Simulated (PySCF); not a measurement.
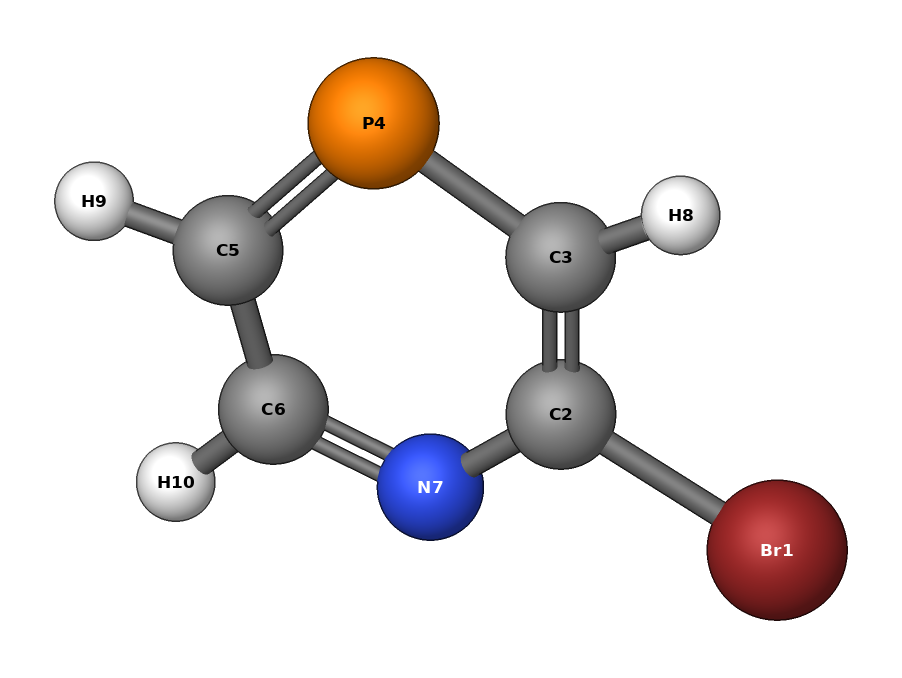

The questions are on Hirshfeld charges. The computed structure is the end point of a GFN2-xTB optimisation. No frequency run is at hand to confirm it as a minimum. Level of theory: PBE0/pcSseg-1, gas phase (PySCF 2.14.0).

Give the Hirshfeld charges atom by atom.

```csv
atom,value (e)
Br1,−0.04
C2,0.07
C3,−0.12
P4,0.16
C5,−0.11
C6,0.03
N7,−0.15
H8,0.05
H9,0.05
H10,0.06
```

The geometry is semi-empirical. Around Br, P such bond lengths and angles can be off by a tenth of an ångström or more and by several degrees, and values that hang on the shape move with them.

Time and hardware: the PBE0/pcSseg-1 NMR shielding run behind this (10 atoms in its input) took 62 s on one thread (processor not recorded).
